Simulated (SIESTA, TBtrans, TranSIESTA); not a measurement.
# Transport through K chain with two Al atoms in line, part 5 of 5

How does K chain with two Al atoms in line carry current as the voltage rises? The current runs along the third cell vector; the first and last atoms are layers of the leads.

SIESTA 5.4.2, TranSIESTA 5.4.2 and TBtrans 5.4.2; PBEsol, numerical atomic orbitals (DZP), PseudoDojo norm-conserving files converted to PSML; Green functions with half-infinite leads (the session's first sound run).

So far. Step 13 (Self-consistent junction under bias, bias 1.5 V): The open region is not held to a fixed charge; it ends 0.15 electron under neutrality, which is much: levels can be shifted. The potential overshoots the leads' levels inside the junction. Step 14 (Transmission and current under bias, bias 1.5 V): The current is 11.8 μA for both spins, so I/V is 0.101 G0. TBtrans prints one spin, half of that. It rests on the potential of the step before, which overshoots the leads' levels, so it shares that doubt.

### Step 17. Self-consistent junction, 0 V: weight = 0.01 and history = 6

This step: PBEsol, numerical atomic orbitals (DZP), PseudoDojo norm-conserving files converted to PSML; open system by non-equilibrium Green functions (TranSIESTA 5.4.2).

Changed here: weight 0.01, history 6. The mixing changes the road to self-consistency and should leave the result alone.

Contents of DEV.fdf:

```
SystemLabel DEV
NumberOfAtoms 10
NumberOfSpecies 2
%block ChemicalSpeciesLabel
  1 19 K
  2 13 Al
%endblock ChemicalSpeciesLabel
LatticeConstant 1.0 Ang
%block LatticeVectors
  9.000000 0.000000 0.000000
  0.000000 9.000000 0.000000
  0.000000 0.000000 37.457800
%endblock LatticeVectors
AtomicCoordinatesFormat Ang
%block AtomicCoordinatesAndAtomicSpecies
  4.500000 4.500000 2.050000 1
  4.500000 4.500000 6.150000 1
  4.500000 4.500000 10.250000 1
  4.500000 4.500000 14.350000 1
  4.500000 4.500000 17.528900 2
  4.500000 4.500000 19.928900 2
  4.500000 4.500000 23.107800 1
  4.500000 4.500000 27.207800 1
  4.500000 4.500000 31.307800 1
  4.500000 4.500000 35.407800 1
%endblock AtomicCoordinatesAndAtomicSpecies
XC.Functional GGA
XC.Authors PBEsol
PAO.BasisSize DZP
PAO.EnergyShift 0.01 Ry
PAO.SplitNorm 0.15
Mesh.Cutoff 300 Ry
ElectronicTemperature 300 K
Spin non-polarized
MaxSCFIterations 200
SCF.MustConverge true
SCF.DM.Tolerance 0.002
SCF.H.Tolerance 0.03 eV
TS.SCF.DM.Tolerance 0.0001
TS.SCF.H.Tolerance 2.205e-04 Ry
SCF.Mixer.Method Pulay
SCF.Mixer.Weight 0.01
SCF.Mixer.History 6
WriteMullikenPop 1
%block kgrid.MonkhorstPack
  1 0 0 0.0
  0 1 0 0.0
  0 0 5 0.0
%endblock kgrid.MonkhorstPack
%block TS.Elecs
  Left
  Right
%endblock TS.Elecs
%block TS.Elec.Left
  HS ELEC.TSHS
  DM-init bulk
  chemical-potential Left
  semi-inf-direction -A3
  electrode-position 1
  bulk true
  Eta 0.0001 eV
  Out-of-core true
  tbt.Out-of-core false
%endblock TS.Elec.Left
%block TS.Elec.Right
  HS ELEC.TSHS
  DM-init bulk
  chemical-potential Right
  semi-inf-direction +A3
  electrode-position end -1
  bulk true
  Eta 0.0001 eV
  Out-of-core true
  tbt.Out-of-core false
%endblock TS.Elec.Right
%block TS.ChemPots
  Left
  Right
%endblock TS.ChemPots
%block TS.ChemPot.Left
  mu V/2
  contour.eq
    begin
      C-Left
      T-Left
    end
%endblock TS.ChemPot.Left
%block TS.Contour.C-Left
  part circle
  from -60.0 eV + V/2 to -10 kT + V/2
  points 40
  method g-legendre
%endblock TS.Contour.C-Left
%block TS.Contour.T-Left
  part tail
  from prev to inf
  points 10
  method g-fermi
%endblock TS.Contour.T-Left
%block TS.ChemPot.Right
  mu -V/2
  contour.eq
    begin
      C-Right
      T-Right
    end
%endblock TS.ChemPot.Right
%block TS.Contour.C-Right
  part circle
  from -60.0 eV - V/2 to -10 kT - V/2
  points 40
  method g-legendre
%endblock TS.Contour.C-Right
%block TS.Contour.T-Right
  part tail
  from prev to inf
  points 10
  method g-fermi
%endblock TS.Contour.T-Right
TS.Elecs.Neglect.Principal true
TS.Contours.Eq.Pole 2.5 eV
%block TS.Contours.nEq
  neq
%endblock TS.Contours.nEq
%block TS.Contour.nEq.neq
  part line
  from -|V|/2 - 5 kT to |V|/2 + 5 kT
  delta 0.02 eV
  method mid-rule
%endblock TS.Contour.nEq.neq
SaveElectrostaticPotential true
DM.UseSaveDM true
SolutionMethod transiesta
TS.Voltage 0 eV
TS.SCF.dQ.Converge false
TS.Contours.nEq.Eta 0.005 eV
```

The run is started by

```
$ OMP_NUM_THREADS=1 mpirun -n 4 siesta DEV.fdf > main.v0.scf0.out
```

What it wrote:

```text
[...]
initatomlists: Number of atoms, orbitals, and projectors:     10    98   180
siesta: k-grid: Number of k-points = 3
ts: Voltage                                         =    0.0000 Volts
Attempting to read DM, EDM from TSDE file... Failed...
Attempting to read DM from file... Failed...
InitMesh: MESH = 96 x 96 x 400 = 3686400
[...]
iscf     Eharris(eV)        E_KS(eV)     FreeEng(eV)     dDmax    Ef(eV) dHmax(eV)
[...]
ts-scf:   10    -8219.153469    -8219.126018    -8219.126018  0.001770 -2.348803  0.003776
[...]
ts-q:    41.737    17.723     0.276    17.723     0.276  0.118E-01
ts-scf:   13    -8219.134119    -8219.133000    -8219.133000  0.000055 -2.348803  0.002608
[...]
SCF Convergence by DM+H criterion
max |DM_out - DM_in|         :     0.0000552741
max |H_out - H_in|      (eV) :     0.0026075994
     Q(TS) - Q(dev)          :     0.0118009802
SCF cycle converged after 13 iterations
Total charge                  [Q]  :     78.01180
Excess charge                [dQ]  :  1.18010E-02
siesta:         Total =   -6639.695821
siesta:         Fermi =      -2.348803
dhscf: Vacuum level (max, mean) =    0.738134    0.180501 eV
Job completed
```

Run time: 74 s. Hardware: 4 MPI ranks of Arm Neoverse V2, shared host; peak memory 1.3 GiB.

This step gave:

```
excess charge of the open region : 0.0118 e
```

The open region is not held to a fixed charge; it ends 0.012 electron over neutrality, which is small. The largest force on an atom between the electrode layers and over 3 Å from them is 1.0 eV/Å, so this geometry lies well off its minimum at this level.

### Step 18. T(E) at 0 V: weight = 0.01 and history = 6

This step: PBEsol, numerical atomic orbitals (DZP), PseudoDojo norm-conserving files converted to PSML; open system by non-equilibrium Green functions (TBtrans 5.4.2).

Contents of TBT.fdf:

```
TS.Voltage 0 eV
%block TBT.k
  1 0 0 0.0
  0 1 0 0.0
  0 0 1 0.0
%endblock TBT.k
%block TBT.Contour.line
  from -2.0125 eV to 2.0125 eV
  delta 0.025 eV
  method mid-rule
%endblock TBT.Contour.line
TBT.T.Bulk true
TBT.DOS.Gf true
TBT.T.Eig 3
TBT.Elecs.Eta 0.0001 eV
TBT.DOS.A true
TBT.Current.Orb true
%include DEV.fdf
```

The run is started by

```
$ OMP_NUM_THREADS=1 mpirun -n 4 tbtrans TBT.fdf > main.v0.tbt0.out
```

What it wrote:

```text
[set-up: chosen lines alone; mixer, timer, moment and ruler lines and repeats of a warning are left out throughout]
                           *  WELCOME TO TBtrans  *
reinit: Reading from file TBT.fdf
reinit: System Label: DEV
tbt: Number of transport k-points = 1
tbt: Electronic temperature (reference)             =  300.0000 K
tbt: No applied bias
tbt:           >> Electrodes <<
tbt: >> Left
tbt:   Chemical shift                               =    0.000000 eV
tbt:   Electronic temperature                       =  300.000000 K
[...]
tbt:   Chemical shift                               =    0.000000 eV
tbt:   Electronic temperature                       =  300.000000 K
tbt:   Electrode self-energy imaginary Eta          =  0.1000E-03 eV
ts:              >> TBtrans contour <<
 Left principal cell is perfect!
 Right principal cell is perfect!
Region (6): [A]-device
  [ 3 -- 8 ]
  [ 1 -- 2 ]
  [ 3 -- 4 ]
  [ 9 -- 10 ]
  [ 7 -- 8 ]
Region (4): [TRI] device region
tbt: [memory] sum of electrode and sparse: 235.984 kB
tbt: Estimated file size of DEV.TBT.nc: 2.021 MB
[...]
Currents (ensure entire Fermi function window):
Left -> Right, V [V] / I [A]:  0.00000     V /  0.00000     A
Left -> Right, V [V] / P [W]:  0.00000     V /  0.00000     W
```

It took 0.67 s on 4 MPI ranks; peak memory 0.21 GiB.

Numbers from this step:

```
transmission at the Fermi level : 0.6388
conductance                     : 0.6383 G₀
thermopower                     : 9.891 μV/K
```

One spin; set to 0 where a lead has no channel. Table of transmission by energy, zero at the Fermi level:

```
energy (eV)  transmission
     -2.000             0
     -1.800             0
     -1.600             0
     -1.400             0
     -1.200             0
     -1.000             0
     -0.800             0
     -0.600         0.958
     -0.575         0.999
     -0.400         0.893
     -0.200         0.793
      0.000         0.639
      0.200         0.469
      0.400         0.342
      0.600         0.265
      0.800         0.221
      1.000         0.193
      1.200         0.164
      1.400         0.115
      1.600          1.09
      1.675          1.98
      1.800          1.32
      2.000         0.840
```

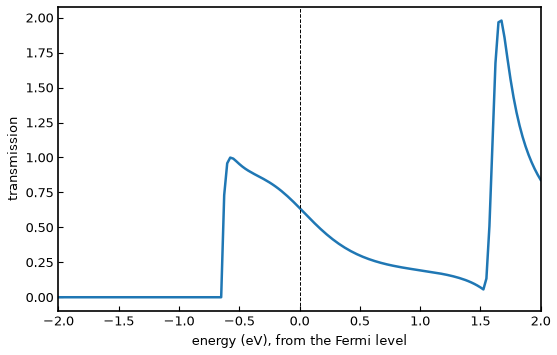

Transmission against energy.

The conductance is 0.638 G0, within 0.5 % of that of the case first run. At the Fermi level one eigenchannel carries it, with T = 0.64.

### Step 19. Current against voltage, case weight 0.01, history 6

This step: PBEsol, numerical atomic orbitals (DZP), PseudoDojo norm-conserving files converted to PSML; open system by non-equilibrium Green functions (SIESTA post-processed).

Table of current through one cell, both spins by bias:

```
bias (V)  self-consistent (μA)  from the zero-bias transmission (μA)
   0.000                     0                                     0
   0.250                  13.8                                  12.3
   0.500                  28.7                                  24.6
```

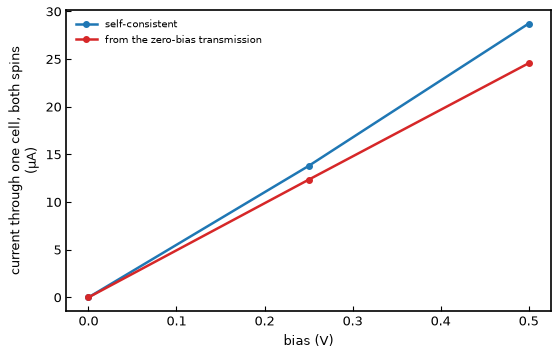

Current through one cell, both spins, plotted against bias.

### Step 20. Summary of results

```
conductance, first run                   : 0.638 G₀
conductance, weight 0.01, history 6      : 0.638 G₀
current at 1.5 V, first run              : 11.8 μA
current at 0.5 V, weight 0.01, history 6 : 28.7 μA
```

The junction conducts 0.638 G0 at zero bias and carries 11.8 μA at 1.5 V. In the case first run the junction passes 64 % of what the lead's channels allow. At 1.5 V the self-consistent current is 0.19 times what the zero-bias transmission gives. The current falls with rising bias somewhere in the sweep (negative differential resistance); finite bands of thin leads often cause that. Under bias the potential overshoots the leads' levels inside the junction. The geometry stands as built, unrelaxed; at zero bias the first case bears forces up to 1.0 eV/Å on atoms away from the electrode layers. The open region's charge is off by over 0.1 electron in 2 of the runs shown, so levels there can be shifted. The leads are evenly spaced chains of single atoms, an idealisation: real ones can dimerise or buckle, and some carry moments. Of the session's 24 records, 7 are not shown: repeated electrode runs and relaxations, cycles of the same form as earlier ones, some side tests of settings, or summaries that rest on unsound runs.

[Logs are printed without paths, hosts, clocks, repeated set-up lines and the standing remarks that a program may print on its own settings, such as how far it seeks lower states.]

[Hosts, paths, dates, database ids (printed as entryN), source tags and the programs' standing remarks are cut or masked in the printed files.]

[The hand estimate by Mott's formula is printed only where it lies within 25 % of the full integral.]
